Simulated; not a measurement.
**CHBSi (SMILES B=C=[Si]) (triplet): density, localisation and related maps**

```xyz
4

C     0.0000    0.0000   -0.5511
B     0.0000    0.0000    0.8644
Si    0.0000    0.0000   -2.3711
H     0.0000    0.0000    2.0578
```

Geometry: PBE-D3(BJ)/def2-SVP.

Theory: isolated molecule in a Gaussian basis; Kohn-Sham density functional theory, functional PBE0.

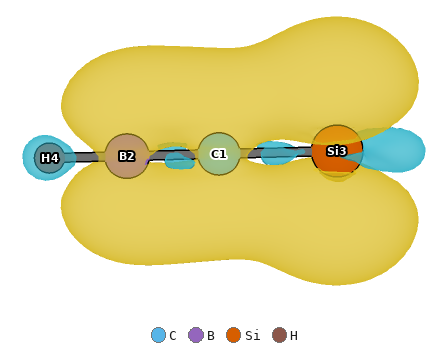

Figure 1. Isosurfaces of the spin density at +0.015 (yellow) and −0.015 e/Å³ (cyan), seen from one side.

Where is the unpaired spin?

Answer. The unpaired spin (2 electrons) lies mostly on Si3 (about 0.8), C1 (about 0.6) and B2 (about 0.5), in electrons by Hirshfeld's partition.

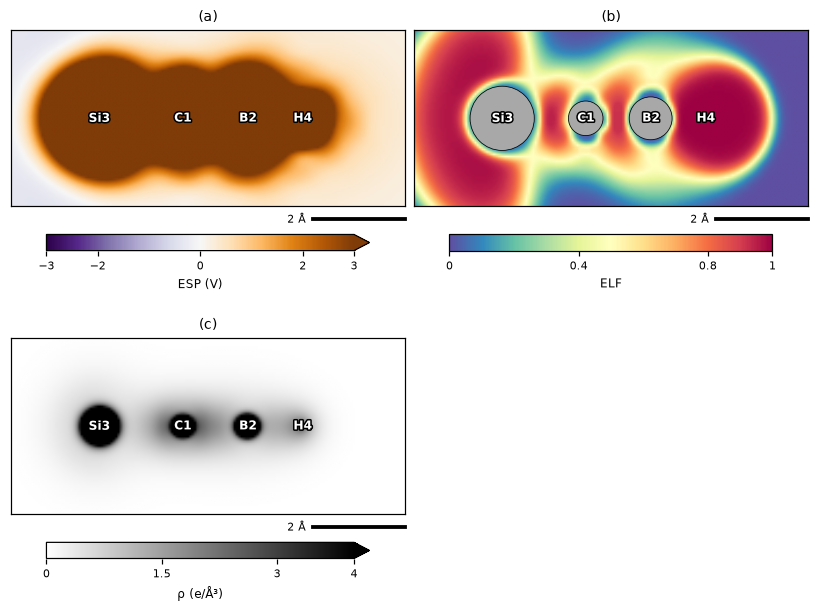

Figure 2. (a) molecular electrostatic potential; (b) ELF; (c) electron density on a plane that holds the molecular axis. Grey discs cover the atomic cores in the ELF map.

Describe what can be read from this map.

Answer. The section cuts through C, B, Si and H sites.
C–B (1.42 Å): the density is about 1.8 e/Å³ at the midpoint; the ELF peaks at about 0.90 between the atoms: localised, covalent bonding.
C–Si (1.82 Å): the density is about 0.97 e/Å³ at the midpoint; the ELF peaks at about 0.95 between the atoms, as expected for a shared electron pair.
B–H (1.19 Å): ρ is about 1.3 e/Å³ halfway; the ELF climbs to about 1 towards the hydrogen, as it does in any bond to H (a covalent bond by its length).
The ELF also peaks beside Si3, away from the bonds: non-bonding electrons, paired or unpaired.
In this plane, outside the dense part of the molecule, the potential is most negative (−0.4 V) near Si3.

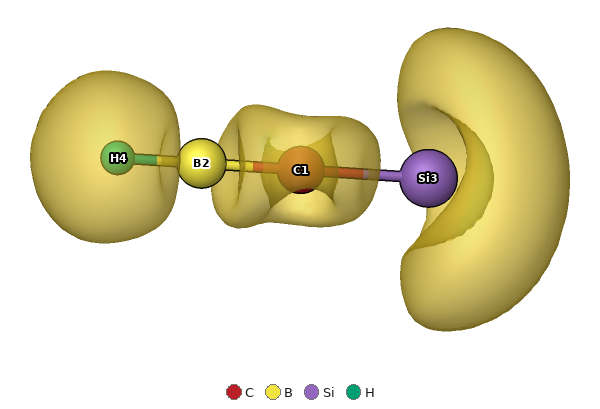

Figure 3. Isosurface of the electron localisation function at 0.75 (yellow), seen from one side. Only the valence region is drawn (cores and ρ < 0.01 e/Å³ removed).

What do the ELF domains correspond to?

Answer. The surface consists of one region around a hydrogen nucleus, one region on C in which the atom's valence shell and bonds are merged and one lobe on Si, pointing away from the bonds (non-bonding electrons).

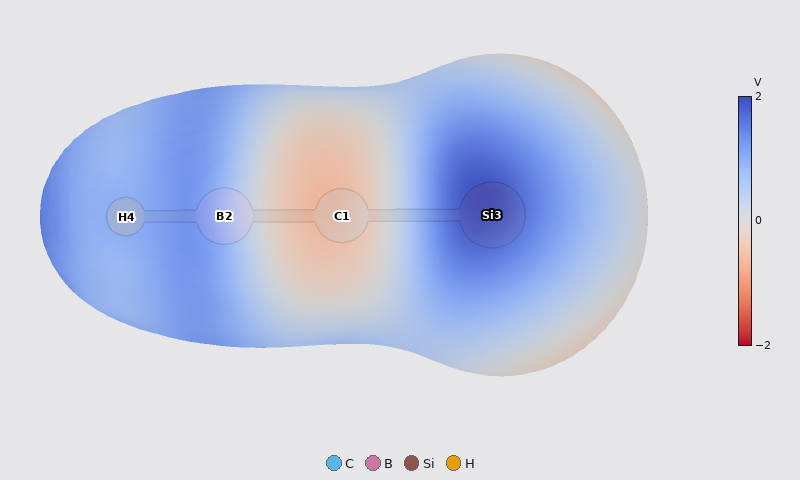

Figure 4. The electrostatic potential painted on the density surface at 0.004 e/bohr³, seen across its widest extent; the colour scale runs from red (negative) to blue (positive).

Which sites attract a positive test charge, and which a negative one?

Answer. A positive charge is drawn to the negative regions and a negative charge to the positive ones. The most negative region (about −0.6 V) lies over C1, the most positive (about +1.9 V) over Si3.

How polar is the molecule by this calculation?

Answer. Its dipole moment is 1.34 D.

Run time: the run behind this (4 atoms in its input) took 11 s of wall time on one thread of Arm Neoverse V2. The command was `dft run input.yaml --threads 1 --pin off --max-ram 2610MiB --events-out events.jsonl --progress --plain --runs-dir runs`. The host was shared, and the program was a development build.
